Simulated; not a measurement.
## Ligand exchange: CH8O2Si2 + SnH2(SiH3)2 → Si3H8O2 + SnH2(CH3)(SiH3)

Species: CH8O2Si2 `C[SiH](O)O[SiH3]`, singlet; SnH2(SiH3)2, singlet; Si3H8O2 `O[SiH]([SiH3])O[SiH3]`, singlet; SnH2(CH3)(SiH3), singlet. The partners trade CH3 for SiH3: Si–CH3 and Sn–SiH3 bonds give way to Si–SiH3 and Sn–CH3.

Shapes, held fixed at every level: PBE0-D4/def2-TZVP. Flexible molecules stand in one conformer, not always the lowest. Programs: an electronic-structure code. Electronic energies: no zero-point or thermal term.

| level | kind | ΔE (kJ/mol) | less CCSD(T)/def2-TZVPP |
| --- | --- | --- | --- |
| HF/def2-TZVPP | Hartree–Fock | +78.2 | +8.7 |
| r2SCAN-D4/def2-TZVPP | meta-GGA | +73.6 | +4.1 |
| PBE0-D4/def2-TZVPP | global hybrid | +71.6 | +2.1 |
| wB97M-V/def2-TZVPP | range-separated hybrid | +76.4 | +6.9 |
| B2PLYP/def2-TZVPP | double hybrid | +72.4 | +2.9 |
| MP2/def2-TZVPP | perturbation theory | +73.7 | +4.2 |
| CCSD(T)/def2-TZVPP | coupled cluster or CI | +69.5 | 0.0 |

The highest level, CCSD(T)/def2-TZVPP, gives ΔE = +69.5 kJ/mol; the levels span +69.5 to +78.2. The column of differences is taken from that level and isn't an error. No measured value is set beside it here. For atoms past krypton def2 sets carry core potentials with scalar relativity. Outer-core shells of Sn are correlated, in sets that cover them unevenly.

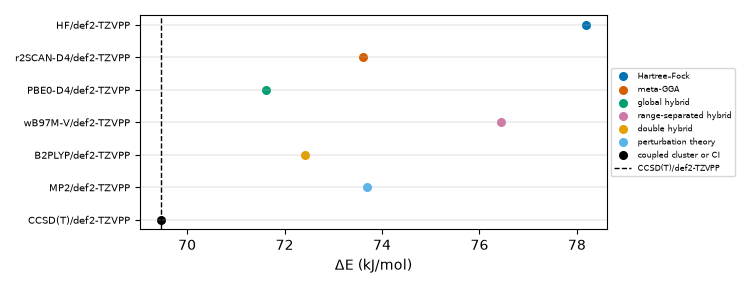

The values of the table, level by level.

Time and hardware: 23 timed runs behind this (inputs of 11 to 13 atoms) took 2 s to 2.1 min of wall time each (median 7 s), on 2 to 4 threads of AMD EPYC 7R13 (where recorded), plus one NVIDIA H100 GPU for 7 of the runs. Some hosts and some GPUs were shared with other jobs. The program was a development build.
